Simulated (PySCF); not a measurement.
# C2H9FSi2 (SMILES FCC[SiH2][SiH3]): what the fields show

```yaml
atoms:
  - { symbol: F, position_ang: [-0.7633, 1.7558, -0.1616] }
  - { symbol: C, position_ang: [-1.6926, 0.7440, -0.2928] }
  - { symbol: C, position_ang: [-1.0265, -0.5348, -0.7551] }
  - { symbol: Si, position_ang: [0.3714, -1.0889, 0.4333] }
  - { symbol: Si, position_ang: [2.1010, 0.4456, 0.4642] }
  - { symbol: H, position_ang: [-2.4418, 1.1099, -1.0046] }
  - { symbol: H, position_ang: [-2.1536, 0.6210, 0.6928] }
  - { symbol: H, position_ang: [-1.7991, -1.2986, -0.8362] }
  - { symbol: H, position_ang: [-0.6247, -0.3796, -1.7575] }
  - { symbol: H, position_ang: [0.7421, -2.4318, -0.0395] }
  - { symbol: H, position_ang: [-0.2871, -1.3025, 1.7329] }
  - { symbol: H, position_ang: [3.3504, -0.2146, 0.8629] }
  - { symbol: H, position_ang: [2.3402, 1.0314, -0.8573] }
  - { symbol: H, position_ang: [1.8827, 1.5427, 1.4069] }
```

Geometry: GFN2-xTB.

These are results of PySCF 2.14.0, PBE0/pcSseg-1, SCF density, gas phase, non-relativistic, not measurements.

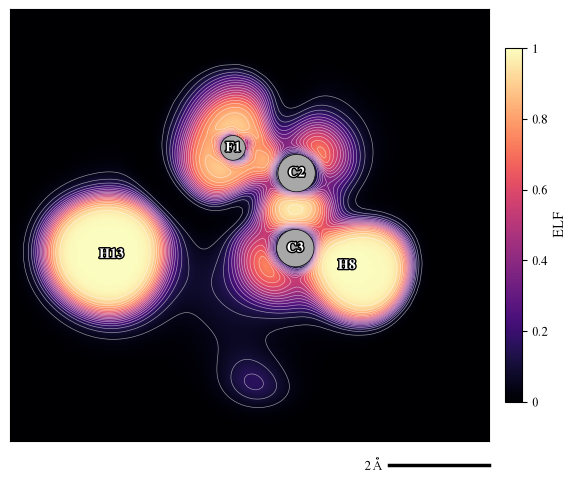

Figure 1. ELF on the plane of atoms F1, C2 and C3. Grey discs cover the atomic cores.

### What does the map show?

The plane passes through F, C and H nuclei.
C–F (1.38 Å): the ELF peaks at about 0.85 between the atoms (a shared but strongly polarised pair).
C–C (1.51 Å): the ELF peaks at about 0.95 between the atoms, as expected for a covalent bond.
C–H (1.09 Å): the ELF climbs to about 1 towards the hydrogen, as it does in any bond to H (an ordinary covalent bond to hydrogen).
The ELF also peaks beside F1, away from the bonds: lone-pair regions.

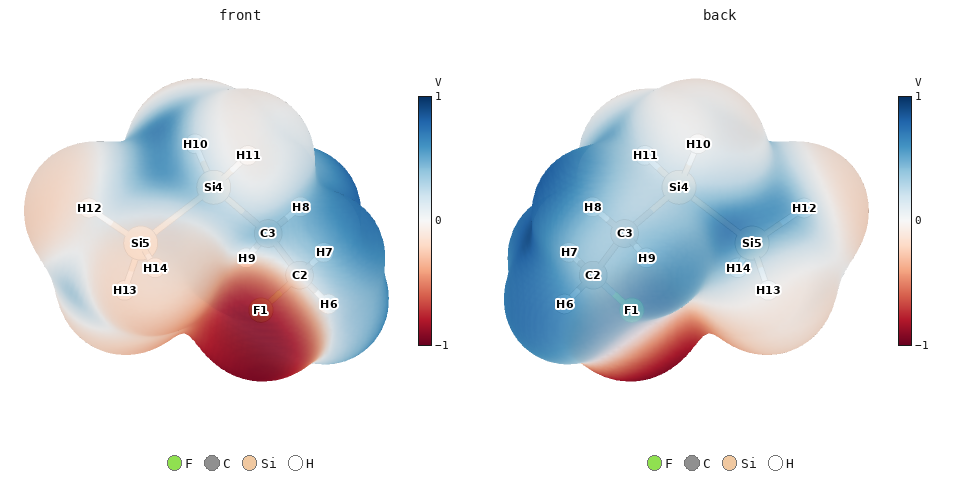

Figure 2. The electrostatic potential painted on the density surface at 0.001 e/bohr³, seen from the front and from behind; red is negative and blue positive.

### Which sites attract a positive test charge, and which a negative one?

A positive charge is drawn to the negative regions and a negative charge to the positive ones. The most negative region (about −0.9 V) lies over F1, the most positive (about +0.8 V) over C2 and H8.

### What dipole moment does the calculation give?

Its dipole moment is 1.92 D.

Run time: the PBE0/pcSseg-1 NMR shielding run behind this (14 atoms in its input) took 21 s (wall time) on one thread of Arm Neoverse V1, with a peak memory of 0.7 GiB. The host was shared with other jobs.
